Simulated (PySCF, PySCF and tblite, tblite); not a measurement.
# C7H11N: a path driven as ring inversion, and NMR exchange, part 3 of 3

PySCF and tblite. Atoms count from 0.

## (18) Single-point energy, minimum 2: PBE/pcSseg-1

What the job is given:

```
{"job": {"kind": "sp", "xc": "PBE", "basis": "pcSseg-1", "pop": false}, "charge": 0, "multiplicity": 1}
C      1.990371     0.322607     0.799029
C      0.935349     0.103724    -0.281356
C      0.188893    -1.230315    -0.090189
C     -1.137857    -0.857830     0.564900
C     -1.500745     0.458541    -0.133966
C     -2.028717     0.190641    -1.449497
N     -2.439830    -0.024477    -2.494670
C     -0.153456     1.197020    -0.233655
H      2.462115     1.295759     0.679933
H      1.541304     0.275253     1.789060
H      2.763819    -0.439564     0.734910
H      1.433653     0.111880    -1.254107
H      0.762229    -1.933229     0.512230
H     -0.005953    -1.691025    -1.059946
H     -1.004147    -0.673502     1.632011
H     -1.900793    -1.625031     0.435560
H     -2.248919     1.036484     0.417267
H     -0.119625     1.846625    -1.108213
H     -0.020836     1.819012     0.652535
```

What it wrote:

```text
coarse grid: 15488 points
cycle   1  E = -327.4434746516  dE =  7.371e-01  |g| = 6.673e-01  |ddm| = 3.915e+00
cycle   2  E = -327.1554929499  dE =  2.880e-01  |g| = 1.285e+00  |ddm| = 1.865e+00
cycle   3  E = -327.5244940710  dE = -3.690e-01  |g| = 4.121e-01  |ddm| = 1.317e+00
cycle   4  E = -327.5610686854  dE = -3.657e-02  |g| = 8.618e-02  |ddm| = 3.198e-01
cycle   5  E = -327.5626654994  dE = -1.597e-03  |g| = 2.060e-02  |ddm| = 1.050e-01
cycle   6  E = -327.5627572931  dE = -9.179e-05  |g| = 7.118e-03  |ddm| = 2.646e-02
cycle   7  E = -327.5627689601  dE = -1.167e-05  |g| = 1.511e-03  |ddm| = 6.400e-03
cycle   8  E = -327.5627695019  dE = -5.417e-07  |g| = 3.709e-04  |ddm| = 2.007e-03
final grid: 148544 points
cycle   9  E = -327.6311269763  dE = -6.309e-05  |g| = 1.563e-02  |ddm| = 4.948e-02
cycle  10  E = -327.6310274559  dE =  9.952e-05  |g| = 2.523e-02  |ddm| = 3.747e-02
cycle  11  E = -327.6311897404  dE = -1.623e-04  |g| = 2.011e-03  |ddm| = 2.430e-02
cycle  12  E = -327.6311907093  dE = -9.689e-07  |g| = 3.954e-04  |ddm| = 2.741e-03
cycle  13  E = -327.6311907437  dE = -3.442e-08  |g| = 1.269e-04  |ddm| = 4.036e-04
cycle  14  E = -327.6311907449  dE = -1.217e-09  |g| = 1.099e-04  |ddm| = 1.545e-04
cycle  15  E = -327.6311907473  dE = -2.435e-09  |g| = 2.260e-05  |ddm| = 8.140e-05
cycle  16  E = -327.6311907474  dE = -1.146e-10  |g| = 4.617e-06  |ddm| = 2.527e-05
converged SCF energy = -327.6311907474
```

It took 34 s on 1 thread of Arm Neoverse V1, shared host; peak memory 0.49 GiB.

In short: HOMO -7.66 eV, LUMO -0.30 eV; dipole 3.97 D.

**Single-point energy, saddle of leg 3: PBE/pcSseg-1**

What the job is given:

```
{"job": {"kind": "sp", "xc": "PBE", "basis": "pcSseg-1", "pop": false}, "charge": 0, "multiplicity": 1}
C      1.819957     0.351752     1.014684
C      1.070936     0.076206    -0.286664
C      0.320908    -1.258984    -0.242780
C     -0.984676    -0.932052     0.474474
C     -1.361728     0.463353    -0.061021
C     -2.273268     0.335808    -1.170815
N     -2.982588     0.223460    -2.060930
C     -0.037707     1.113620    -0.532704
H      2.334245     1.308920     0.959608
H      1.138068     0.378676     1.860850
H      2.562768    -0.422101     1.195571
H      1.794053     0.085500    -1.106471
H      0.888520    -2.037107     0.265278
H      0.105957    -1.594643    -1.258894
H     -0.828139    -0.885166     1.552499
H     -1.764393    -1.667413     0.275971
H     -1.858024     1.064204     0.706888
H     -0.103391     1.357645    -1.594351
H      0.158502     2.038322     0.008809
```

What it wrote:

```text
coarse grid: 15488 points
cycle   1  E = -327.4422890666  dE =  7.374e-01  |g| = 6.701e-01  |ddm| = 3.917e+00
cycle   2  E = -327.1480991078  dE =  2.942e-01  |g| = 1.298e+00  |ddm| = 1.875e+00
cycle   3  E = -327.5238717470  dE = -3.758e-01  |g| = 4.118e-01  |ddm| = 1.327e+00
cycle   4  E = -327.5603370862  dE = -3.647e-02  |g| = 8.853e-02  |ddm| = 3.215e-01
cycle   5  E = -327.5620334496  dE = -1.696e-03  |g| = 2.080e-02  |ddm| = 1.073e-01
cycle   6  E = -327.5621272597  dE = -9.381e-05  |g| = 7.143e-03  |ddm| = 2.668e-02
cycle   7  E = -327.5621390432  dE = -1.178e-05  |g| = 1.573e-03  |ddm| = 6.670e-03
cycle   8  E = -327.5621396300  dE = -5.868e-07  |g| = 3.638e-04  |ddm| = 1.963e-03
final grid: 148544 points
cycle   9  E = -327.6304862484  dE = -6.294e-05  |g| = 1.579e-02  |ddm| = 5.373e-02
cycle  10  E = -327.6303844766  dE =  1.018e-04  |g| = 2.550e-02  |ddm| = 3.695e-02
cycle  11  E = -327.6305500823  dE = -1.656e-04  |g| = 2.218e-03  |ddm| = 2.404e-02
cycle  12  E = -327.6305511217  dE = -1.039e-06  |g| = 8.828e-04  |ddm| = 3.159e-03
cycle  13  E = -327.6305512551  dE = -1.334e-07  |g| = 4.177e-04  |ddm| = 8.043e-04
cycle  14  E = -327.6305512929  dE = -3.776e-08  |g| = 5.411e-05  |ddm| = 3.084e-04
cycle  15  E = -327.6305512935  dE = -5.925e-10  |g| = 2.100e-05  |ddm| = 6.020e-05
converged SCF energy = -327.6305512935
```

Wall time 31 s (1 thread of Arm Neoverse V1, shared host); peak memory 0.49 GiB.

Key values: HOMO -7.65 eV, LUMO -0.34 eV; dipole 4.17 D.

## (19) Barriers, rates and exchange

What the job is given:

```
{"job": {"smiles": "CC1CCC(C#N)C1", "charge": 0, "mult": 1, "motion": "ring", "what": "5-membered ring", "atoms": [1, 2, 3, 4, 7], "ring": [1, 2, 3, 4, 7], "study": "path", "level": {"kind": "nmr", "xc": "PBE", "basis": "pcSseg-1"}, "fields": [400, 500, 600], "first": 1, "seed": 578, "kind": "path"}, "charge": 0, "multiplicity": 1}
C      2.222743     0.367748     0.479319
C      0.872878     0.008030    -0.121357
C      0.181030    -1.163777     0.578819
C     -1.281318    -1.072939     0.132205
C     -1.510869     0.413202    -0.244684
C     -1.871988     0.521153    -1.636179
N     -2.139759     0.597018    -2.745474
C     -0.166387     1.122400     0.008177
H      2.651382     1.225589    -0.033764
H      2.118460     0.613997     1.534383
H      2.913280    -0.467381     0.387839
H      1.000994    -0.234110    -1.181788
H      0.254386    -1.029279     1.659883
H      0.627752    -2.123345     0.323948
H     -1.966159    -1.391536     0.916985
H     -1.454550    -1.706908    -0.739116
H     -2.316376     0.862869     0.343307
H      0.002729     1.940197    -0.692139
H     -0.148032     1.526321     1.022175
```

What it wrote:

```text
stationary points (kcal/mol above the start)
  n  kind          group   xTB      DFT    lowest mode
  0  minimum      C1       0.00     0.00      26.6
  1  saddle       C1       0.41     0.28     -19.4
  2  intermediate C1      -0.02     0.03      22.2
  3  saddle       C1       0.84     0.77     -59.6
  4  intermediate C1       0.38     0.57      17.8
  5  saddle       C1       0.50     1.00     -24.2
  6  minimum      C1       0.43     0.76      30.5

GFN2-xTB energies: T/K, barrier G, reaction G (kcal/mol), k forward, k back (1/s)
 150.00     1.11     0.61   4.36e+10   3.32e+11
 200.00     1.24     0.63   9.34e+10   4.52e+11
 250.00     1.38     0.65   1.48e+11   5.47e+11
 298.15     1.52     0.67   2.01e+11   6.25e+11
 350.00     1.69     0.69   2.56e+11   6.96e+11
 400.00     1.87     0.72   3.07e+11   7.56e+11
 500.00     2.24     0.76   3.99e+11    8.6e+11

PBE/pcSseg-1 + D3(BJ) energies: T/K, barrier G, reaction G (kcal/mol), k forward, k back (1/s)
 150.00     1.39     0.93   2.15e+10   4.88e+11
 200.00     1.54     0.95   5.65e+10   6.19e+11
 250.00     1.72     0.97   1.01e+11   7.18e+11
 298.15     1.89     1.00   1.48e+11   7.94e+11
 350.00     2.09     1.02   1.99e+11   8.62e+11
 400.00     2.29     1.04   2.47e+11   9.19e+11
 500.00     2.71     1.09   3.39e+11   1.01e+12
```

Barriers by level (kcal/mol; entropies in cal/(mol K)). Zero-point and thermal terms come from xTB in every row. ΔG‡ leaves symmetry out; the rate counts one path and all 3 saddles; effective ΔG‡, where given, is the barrier that would give that rate by Eyring's equation alone:

```csv
level,ΔE‡,with zero-point,ΔH‡,ΔS‡,ΔG‡ (298 K),ΔE of reaction,k at 298 K (1/s),effective ΔG‡
GFN2-xTB,0.84,0.89,0.36,-3.9,1.52,0.43,2e+11,2.03
PBE/pcSseg-1 + D3(BJ),1.00,1.08,0.46,-4.8,1.89,0.75,1.5e+11,2.21
```

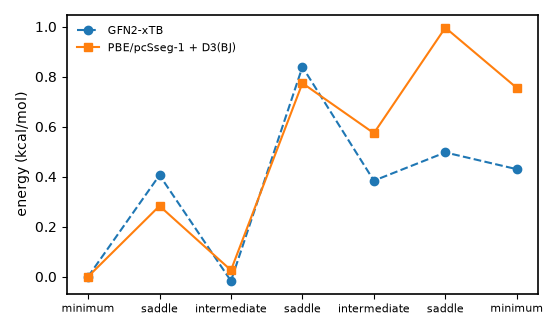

The xTB stationary points, at both levels.

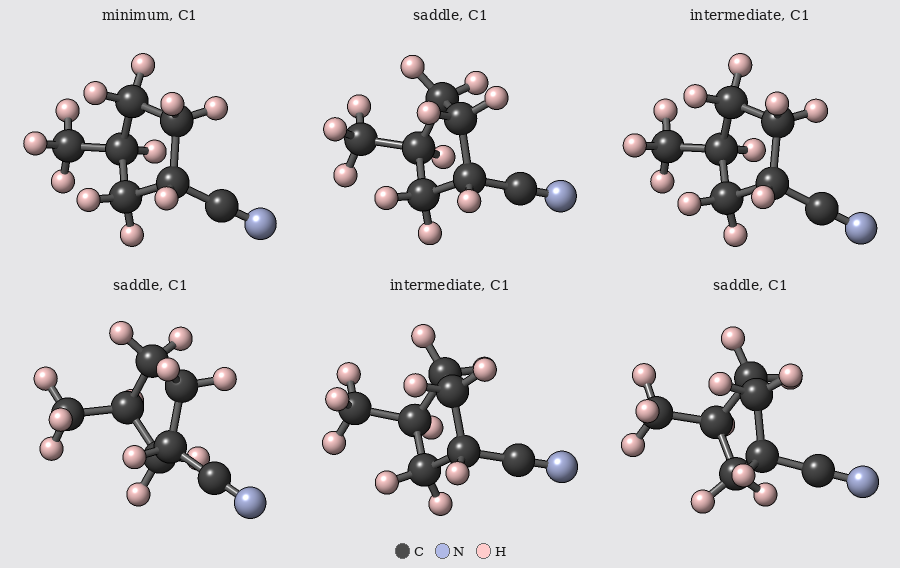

The stationary points in order.

Sites that the driver pairs across this motion, and where their lines would merge (no couplings; faster rotations or exchange between molecules can average them sooner):

```csv
nucleus,sites: shielding (ppm),proton frequency (MHz),spread (Hz),coalescence (K),lines at 298 K
13C,C2: 141.9; C2 (end): 144.9,600,444,below 40,–
13C,C4: 153.9; C4 (end): 156.4,600,381,below 40,–
1H,H18: 30.29; H18 (end): 29.72,600,341,below 40,–
13C,C7: 135.5; C7 (end): 137.6,600,319,below 40,–
1H,H12: 30.55; H12 (end): 30.10,600,272,below 40,–
13C,C3: 146.3; C3 (end): 147.9,600,230,below 40,–
1H,"H8, H9, H10: 30.51; H8, H9, H10 (end): 30.76",600,151,below 40,–
13C,C5: 56.0; C5 (end): 56.6,600,88,below 40,–
```

Rows that set an atom against itself at the end compare its shielding in the two forms.

## (20) Outcome

This closing draws on all 3 parts.

| quantity | value |
| --- | --- |
| barrier (PBE/pcSseg-1 + D3(BJ)) | ΔE‡ 1.0, ΔG‡(298 K) 1.9 kcal/mol |
| barrier (GFN2-xTB) | ΔE‡ 0.8 kcal/mol |
| rate at 298 K | 1.5e+11 s⁻¹ |
| end of the path | 0.8 kcal/mol from the start |
| stages that failed or stayed incomplete | 1 |

In words: The barrier is 1.0 kcal/mol at the DFT level (xTB: 0.8); with thermal terms and the count of paths the DFT value gives a rate of 1.5e+11 s⁻¹ at 298 K. An error of 1.4 kcal/mol changes that rate tenfold. It was not proven that each saddle links the two ends.
